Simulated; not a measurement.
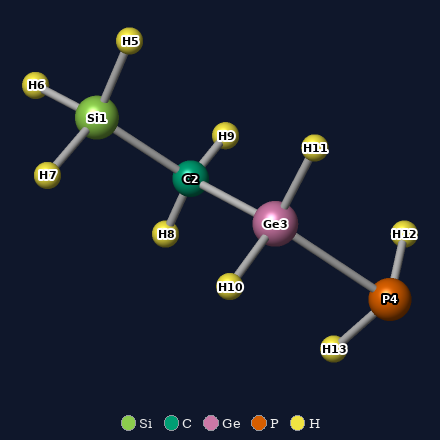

The system is CH9GePSi, SMILES [SiH3][CH2][GeH2][PH2]; the picture shows the reference structure. First axis: dihedral C2–Ge3–P4–H12. Second axis: dihedral Si1–C2–Ge3–P4. Nothing is relaxed (all other coordinates rigid). Grid: 12 × 12 points. Points are written as (first, second). Energies: meV, counted from the relaxed molecule at the same level. Computed with RKS PBE0-D4/def2-SVP.

Its coordinates:

```xyz
13

Si   -1.3142    1.5604   -0.8318
C    -0.5220    0.3489    0.3701
Ge    0.9261   -0.7297   -0.3957
P     1.8843   -2.2079    1.1278
H    -1.8977    0.8269   -1.9973
H    -2.4062    2.3401   -0.1693
H    -0.2916    2.5230   -1.3461
H    -0.1162    0.9019    1.2335
H    -1.2917   -0.3389    0.7579
H     2.0468    0.1938   -0.9152
H     0.3883   -1.5627   -1.5770
H     0.6193   -2.6737    1.6049
H     1.9953   -1.2168    2.1527
```

Range: dihedral C2–Ge3–P4–H12 from −180 to 150°; dihedral Si1–C2–Ge3–P4 from −180 to 150°.

Q: What will the energy surface look like?

A: The lowest grid point is at (60°, −60°), −1.8 meV from the relaxed molecule at the same level. Some other grid points that lie below all their computed neighbours, which need not make them true minima: (30°, 60°) (1.9 meV higher); (60°, −180°) (8 meV higher); (−180°, −60°) (20 meV higher). The highest grid point, (0°, 0°), lies 137 meV above the lowest.

| dihedral Si1–C2–Ge3–P4 ↓, dihedral C2–Ge3–P4–H12 → | −180 | −150 | −120 | −90 | −60 | −30 | 0 | 30 | 60 | 90 | 120 | 150 |
| --- | --- | --- | --- | --- | --- | --- | --- | --- | --- | --- | --- | --- |
| 150 | 45 | 74 | 78 | 52 | 52 | 79 | 69 | 27 | 27 | 68 | 81 | 52 |
| 120 | 64 | 90 | 94 | 67 | 67 | 95 | 88 | 47 | 45 | 89 | 104 | 74 |
| 90 | 49 | 73 | 74 | 46 | 44 | 69 | 62 | 22 | 19 | 63 | 83 | 57 |
| 60 | 29 | 55 | 51 | 20 | 28 | 61 | 42 | 0 | 8 | 43 | 51 | 29 |
| 30 | 36 | 74 | 77 | 42 | 43 | 107 | 113 | 38 | 49 | 117 | 99 | 40 |
| 0 | 56 | 82 | 84 | 58 | 73 | 127 | 136 | 74 | 69 | 130 | 131 | 79 |
| −30 | 39 | 74 | 78 | 40 | 36 | 92 | 120 | 57 | 32 | 106 | 114 | 48 |
| −60 | 18 | 48 | 57 | 32 | 27 | 50 | 46 | 11 | −2 | 37 | 63 | 32 |
| −90 | 43 | 71 | 75 | 51 | 54 | 82 | 68 | 22 | 19 | 58 | 71 | 47 |
| −120 | 65 | 92 | 93 | 66 | 71 | 102 | 94 | 49 | 43 | 84 | 97 | 69 |
| −150 | 49 | 76 | 77 | 48 | 49 | 79 | 72 | 31 | 24 | 65 | 81 | 55 |
| −180 | 30 | 58 | 61 | 33 | 33 | 60 | 49 | 9 | 6 | 45 | 61 | 36 |

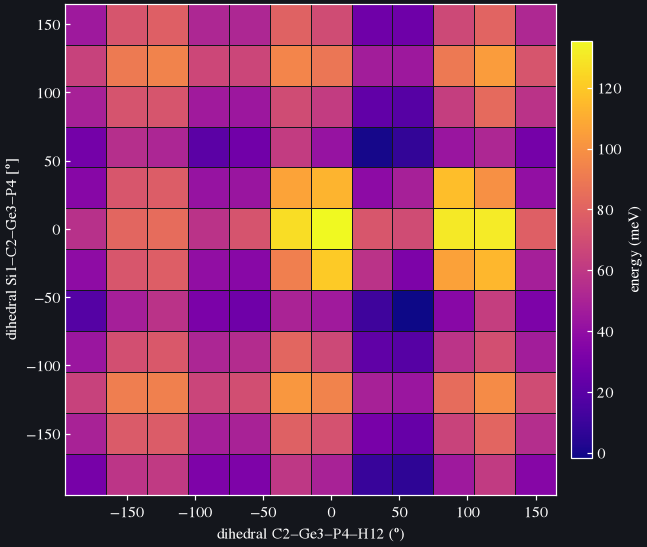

The picture shows one coloured cell a grid point.

Each point was launched as `dft run input.yaml --threads 1 --pin off --max-ram 2560MiB --backend cpu --events-out ev --progress --plain --runs-dir out`. Time for the 144 points that were run: 22 min on 1 thread of Arm Neoverse V2 (shared host).
